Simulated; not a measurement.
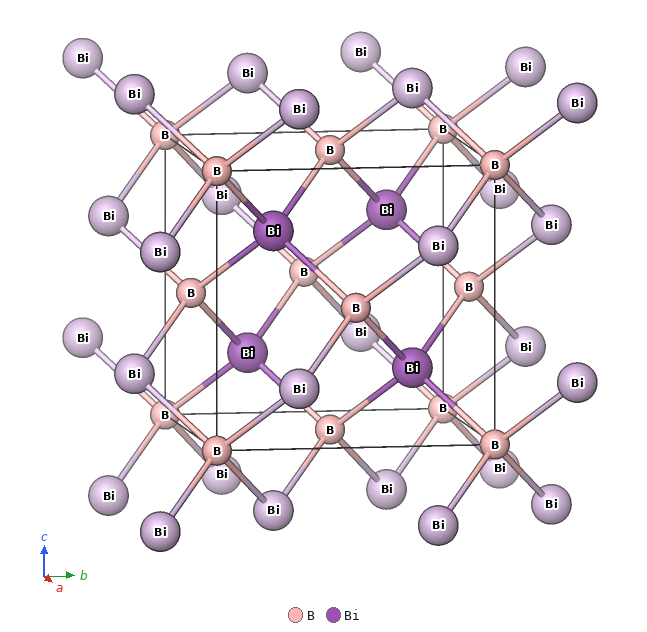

The crystal in a ball-and-stick representation, seen slightly off an axis. One drawn cell (a repeat of the simulation cell) is framed, with atoms on its boundary repeated. The first bonded neighbours in the surrounding cells are also shown, in fainter colours.

BiB, a = 5.490 Å, b = 5.490 Å, c = 5.490 Å, α = 90.00°, β = 90.00°, γ = 89.08°. Strictly the space group is Imm2 (No. 44, within 0.01 Å). It is a distorted form of a face-centred cubic structure, space group F-43m (No. 216) within 0.25 Å: zinc blende (sphalerite type). The structure comes from a structure type filled with these elements by a generator (whether the compound takes this form wasn't checked). The cell was then strained or its atoms displaced on purpose. The program was used for an electronic-structure calculation on it.

This one geometry was computed with an electronic-structure code (DFT, plane waves, PAW) at three levels of theory: r2SCAN, PBE and HSE06. It was relaxed with r2SCAN and then strained.

Which level gives the highest pressure at this volume, and what does that say about its equilibrium volume?

Answer. Highest: PBE (1.3 GPa), which points to the largest equilibrium volume. Lowest, with the smallest volume: HSE06 (-1.8 GPa). Levels within 0.5 GPa of each other can't be told apart.

How does the band gap change with the level of theory?

Answer. PBE: a gap of 0.23 eV, direct; r2SCAN: a gap of 0.33 eV, direct; HSE06: a gap of 0.80 eV, indirect.

Collect the results in a table.

Answer.
| level | cutoff (eV) | k-mesh of the run's cell | gap (eV) | pressure (GPa) |
| --- | --- | --- | --- | --- |
| r2SCAN | 500 | 8×8×8 | 0.33 | 0.0 |
| PBE | 420 | 8×8×8 | 0.23 | 1.3 |
| HSE06 | 420 | 6×6×6 | 0.80 | -1.8 |

Gaps are taken on the k-mesh, the band path or extra points of each run.

Wall time of the runs with 2 atoms in the input: PBE single point, 1.9 s; r2SCAN single point, 4 s; HSE06 single point, 38 s. They ran on 4 threads (processor not recorded). The times give a sense of scale, and aren't a controlled comparison. The program was a development build.
